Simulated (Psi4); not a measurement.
# revPBE/6-311+G(d,p) run of HNO3 (peroxynitrous acid)

What is the vertical ionisation energy of HNO3 (peroxynitrous acid) at revPBE/6-311+G**? 

The results are computed with Psi4 1.11.

5 further runs of the same task are left out: 4 that didn't finish, 1 set aside as unsound or not needed.

**1. Starting point**

The species is HNO3 (5 atoms), meant as a singlet with charge 0. As SMILES, `O=NOO`. The coordinates come from a PBE0-D4/def2-TZVP relaxation. This is one conformer, not always the lowest.

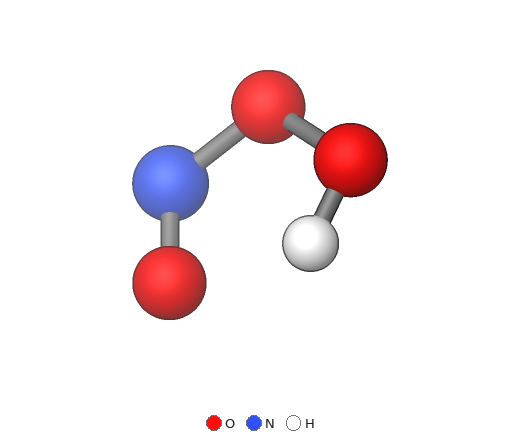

The structure, seen from a chosen angle (oxygen red, nitrogen blue, hydrogen white).

**2. Energy and gradient at revPBE/6-311+G(d,p)**

job.in reads:

```
memory 2.2 GB

molecule {
  O      0.136350    -0.835310     0.979060
  N     -0.871770    -0.628300     0.400790
  O     -0.775090     0.288530    -0.589000
  O      0.508600     0.826880    -0.747550
  H      1.001920     0.348200    -0.043280
  symmetry c1
  no_reorient
  no_com
}

set {
  basis                6-311+G**
  puream               true
  e_convergence        1e-09
  d_convergence        1e-08
  scf_type             pk
  dft_radial_points    99
  dft_spherical_points 590
}

gradient('revpbe')
```

Started as:

```bash
$ psi4 -i job.in -o job.out -n 1
```

job.out:

```text
[...]
  Running in c1 symmetry.
[...]
  Nuclear repulsion =  124.505206358298807
[...]
  Multiplicity = 1
[...]
  Nalpha       = 16
  Nbeta        = 16
[...]
    Number of basis functions: 94
[...]
   @RKS iter   1:  -280.72642009345645   -1.13538e-01   6.96346e-03 DIIS/ADIIS
[...]
   @RKS iter  12:  -280.86866941442253   -9.37916e-12   9.97523e-09 DIIS
[...]
    Orbital Energies [Eh]
    ---------------------
    Doubly Occupied:
       1A    -18.921278     2A    -18.861483     3A    -18.858210
       4A    -14.180515     5A     -1.203737     6A     -1.088208
       7A     -0.914252     8A     -0.660501     9A     -0.563761
      10A     -0.504797    11A     -0.499194    12A     -0.400343
      13A     -0.395989    14A     -0.394944    15A     -0.279822
      16A     -0.276758
[...]
  @RKS Final Energy:  -280.86866941442253
   => Energetics <=
    Nuclear Repulsion Energy =            124.5052063582988069
    One-Electron Energy =                -631.0881425450654660
    Two-Electron Energy =                 258.5518090645138045
    DFT Exchange-Correlation Energy =     -32.8375422921696298
    Empirical Dispersion Energy =           0.0000000000000000
    VV10 Nonlocal Energy =                  0.0000000000000000
    Total Energy =                       -280.8686694144225271
[...]
 Multipole Moments:
 ------------------------------------------------------------------------------------
     Multipole            Electronic (a.u.)      Nuclear  (a.u.)        Total (a.u.)
 ------------------------------------------------------------------------------------
 L = 1.  Multiply by 2.5417464519 to convert [e a0] to [Debye]
 Dipole X            :         11.9270499          -11.6059231            0.3211269
 Dipole Y            :          3.3836837           -3.4187035           -0.0350199
 Dipole Z            :          0.3343805           -0.1845696            0.1498110
 Magnitude           :                                                    0.3560789
[...]
  -Total Gradient:
     Atom            X                  Y                   Z
    ------   -----------------  -----------------  -----------------
       1       -0.036824657154     0.011235972645    -0.025226067226
       2        0.042346513044     0.014219549860    -0.001277695217
       3        0.021159779802    -0.010202405067     0.018672853651
       4       -0.019347261659    -0.020162495440     0.015835216251
       5       -0.007334600594     0.004906199947    -0.008000838785
[...]
```

Wall time 21 s (1 thread of Intel Xeon Platinum 8259CL at 2.50GHz (Skylake/Cascade Lake), shared host); peak memory 1 GiB.

**3. The doublet cation at the same level**

hno3.xyz reads:

```xyz
5
HNO3
O      0.136350    -0.835310     0.979060
N     -0.871770    -0.628300     0.400790
O     -0.775090     0.288530    -0.589000
O      0.508600     0.826880    -0.747550
H      1.001920     0.348200    -0.043280
```

run.py reads:

```python
import psi4

psi4.set_memory(2200000000)
psi4.set_num_threads(1)
psi4.core.set_output_file('output.dat', False)

with open('hno3.xyz') as f:
    atoms = ''.join(f.readlines()[2:])
geom = psi4.geometry('1 2\n' + atoms + 'symmetry c1')

psi4.set_options({
    'reference': 'uks',
    'puream': True,
    'e_convergence': 1e-09,
    'd_convergence': 1e-08,
    'scf_type': 'pk',
    'dft_radial_points': 99,
    'dft_spherical_points': 590,
    'maxiter': 100,
})

e, wfn = psi4.gradient("revpbe/6-311+G**", molecule=geom, return_wfn=True)
psi4.oeprop(wfn, "MULLIKEN_CHARGES", "WIBERG_LOWDIN_INDICES", "DIPOLE")
print('gradient / Eh bohr^-1')
print(e.np.round(6))
print(f'energy = {wfn.energy():.10f} Eh')
for k, v in sorted(psi4.core.scalar_variables().items()):
    print(f'{k:45s} {v:18.10f}')
```

Started as:

```bash
$ python run.py
```

output.dat:

```text
[...]
  Running in c1 symmetry.
[...]
  Nuclear repulsion =  124.505206358298807
[...]
  Multiplicity = 2
[...]
  Nalpha       = 16
  Nbeta        = 15
[...]
    Number of basis functions: 94
[...]
   @UKS iter   1:  -280.33671089538245    2.76171e-01   5.78767e-03 DIIS/ADIIS
[...]
   @UKS iter  45:  -280.44239203543037   -1.59162e-12   1.51378e-09 DIIS
[...]
   @S^2 Observed:                7.605830932E-01
[...]
  @UKS Final Energy:  -280.44239203543037
   => Energetics <=
    Nuclear Repulsion Energy =            124.5052063582988069
    One-Electron Energy =                -620.7438406702565317
    Two-Electron Energy =                 248.2338923660831540
    DFT Exchange-Correlation Energy =     -32.4376500895557953
    Empirical Dispersion Energy =           0.0000000000000000
    VV10 Nonlocal Energy =                  0.0000000000000000
    Total Energy =                       -280.4423920354303732
[...]
  -Total Gradient:
     Atom            X                  Y                   Z
    ------   -----------------  -----------------  -----------------
       1        0.013960936269     0.007040670822    -0.015240420941
       2       -0.009421477830     0.045718574445    -0.027382527521
       3        0.005667270291    -0.049563070363     0.028982607845
       4        0.011475738851    -0.003071425470     0.028545086510
       5       -0.021683368042    -0.000128195921    -0.014901290286
[...]
 Multipole Moments:
 ------------------------------------------------------------------------------------
     Multipole            Electronic (a.u.)      Nuclear  (a.u.)        Total (a.u.)
 ------------------------------------------------------------------------------------
 L = 1.  Multiply by 2.5417464519 to convert [e a0] to [Debye]
 Dipole X            :         -0.6463513            1.1412181            0.4948668
 Dipole Y            :         -0.3510606            0.3893579            0.0382973
 Dipole Z            :          0.2199248           -0.0412057            0.1787192
 Magnitude           :                                                    0.5275418
[...]
  Mulliken Charges: (a.u.)
   Center  Symbol    Alpha    Beta     Spin     Total
       1     O     4.03137  3.75662  0.27475  0.21201
       2     N     3.56207  3.47807  0.08401 -0.04014
       3     O     3.92415  3.70111  0.22304  0.37474
       4     O     4.13441  3.71543  0.41898  0.15016
       5     H     0.34800  0.34878 -0.00078  0.30322
   Total alpha = 16.00000, Total beta = 15.00000, Total charge =  1.00000
  Wiberg Bond Indices using Orthogonal Lowdin Orbitals:
  Total Bond Index:
[...]
```

Standard output:

```text
gradient / Eh bohr^-1
[[ 0.013961  0.007041 -0.01524 ]
 [-0.009421  0.045719 -0.027383]
 [ 0.005667 -0.049563  0.028983]
 [ 0.011476 -0.003071  0.028545]
 [-0.021683 -0.000128 -0.014901]]
energy = -280.4423920354 Eh
CURRENT ENERGY                                   -280.4423920354
CURRENT REFERENCE ENERGY                         -280.4423920354
DD SOLVATION ENERGY                                 0.0000000000
DFT FUNCTIONAL TOTAL ENERGY                      -280.4423920354
DFT TOTAL ENERGY                                 -280.4423920354
DFT VV10 ENERGY                                     0.0000000000
DFT XC ENERGY                                     -32.4376500896
GRID ELECTRONS ALPHA                               15.9999999717
GRID ELECTRONS BETA                                15.0000000063
GRID ELECTRONS TOTAL                               30.9999999780
NUCLEAR REPULSION ENERGY                          124.5052063583
ONE-ELECTRON ENERGY                              -620.7438406703
PCM POLARIZATION ENERGY                             0.0000000000
PE ENERGY                                           0.0000000000
SCF ITERATION ENERGY                             -280.4423920354
SCF ITERATIONS                                     45.0000000000
SCF TOTAL ENERGY                                 -280.4423920354
TWO-ELECTRON ENERGY                               248.2338923661
XC GRID RADIAL POINTS                              99.0000000000
XC GRID SPHERICAL POINTS                          590.0000000000
XC GRID TOTAL POINTS                           283274.0000000000
```

It took 74 s on 1 thread of Intel Xeon Platinum 8259CL at 2.50GHz (Skylake/Cascade Lake), shared host; peak memory 1 GiB.

**4. Results**

Level: revPBE/6-311+G**.

| quantity | value |
| --- | --- |
| singlet HNO3: total energy | -280.86867 Eh |
| singlet HNO3: dipole moment | 0.91 D |
| singlet HNO3: HOMO energy | -7.53 eV |
| singlet HNO3: LUMO energy | -3.70 eV |
| singlet HNO3: HOMO–LUMO gap | 3.83 eV |
| singlet HNO3: largest force on an atom | 2.367 eV/Å |
| doublet cation: total energy | -280.44239 Eh |
| doublet cation: HOMO energy (highest over α and β) | -15.85 eV |
| doublet cation: LUMO energy (lowest over α and β) | -15.70 eV |
| doublet cation: ⟨S²⟩ | 0.761 |
| doublet cation: largest force on an atom | 2.967 eV/Å |
| vertical ionisation energy (to the doublet cation) | 11.600 eV |

**Reading.** The vertical ionisation energy comes to 11.60 eV (267 kcal/mol). The largest force (singlet HNO3) is 2.37 eV/Å: the shape isn't a stationary point for this species at this level. −ε(HOMO) before ionisation, 7.53 eV, is 4.07 eV below this ionisation energy.
